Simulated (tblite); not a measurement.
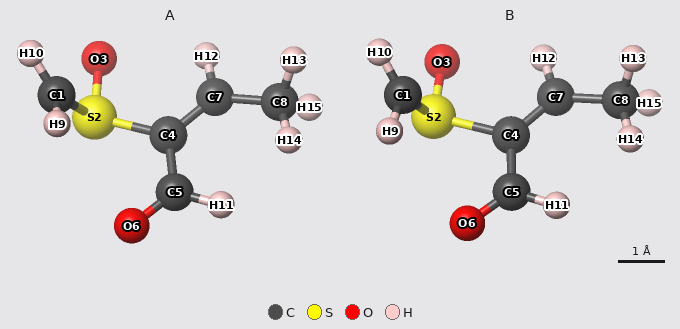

Two geometries of C₅H₇O₂S (multiplicity 2), drawn at one scale. One is the start of a relaxation, the other its converged end. The picture is a ball-and-stick view, seen at a tilt.

Theory: GFN2-xTB geometry optimisation, gas phase (tblite 0.8.0). 

### Which geometry has the lower energy?

Structure B is the relaxed one. The energy falls by 30.9 kJ/mol in 51 geometry steps. The atom that moves furthest after the best rigid fit is H9 (0.29 Å). Largest moves by element: H 0.29 Å, C 0.15 Å, O 0.12 Å, S 0.06 Å. Among the contacts that change: S2–C4 1.794 → 1.871 Å, C1–S2 1.792 → 1.725 Å, S2–O3 1.510 → 1.463 Å, C4–C5 1.473 → 1.449 Å. Bond angles that change, for instance: C5–C4–C7 123.3° → 130.5°, S2–C1–H9 121.6° → 116.1°, S2–C4–C5 117.5° → 112.2°. Cost: 0.37 s on 1 thread of AMD EPYC 7B13, on a shared host.
